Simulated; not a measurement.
The Am⁸⁺ ion; electrons: [Rn] 5f1 (high spin). Method: scalar-relativistic Kohn-Sham, LDA (Slater exchange, Perdew-Wang correlation), spin-polarised, spherical densities, finite nucleus; computed with the in-house radial solver.

```
Z 95
configuration [Rn] 5f1
relativity scalar-relativistic
functional lda,pw
spin polarised
nucleus finite rms 5.9048 fm
c 137.035999084
```

Wanted: the radial spin density.

The curve integrates to 1 unpaired electron, held by 5f (+1). Its largest value, 1.20 electrons/bohr, lies near r = 0.90 bohr. Regions of the opposite sign are negligible.

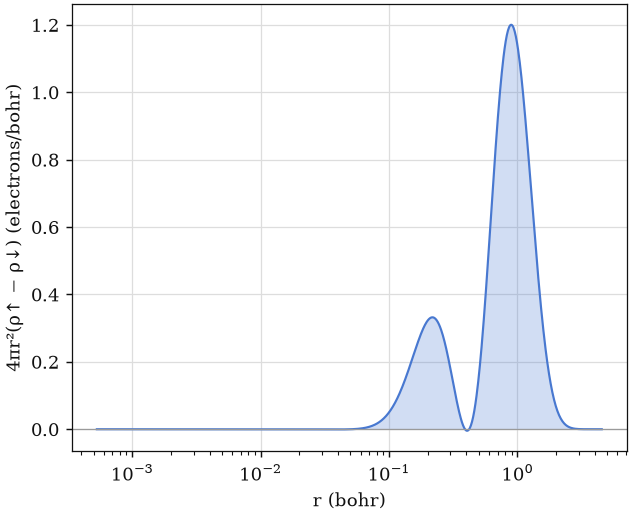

Run time: the run behind this took 0.23 s of wall time on one thread (processor not recorded).
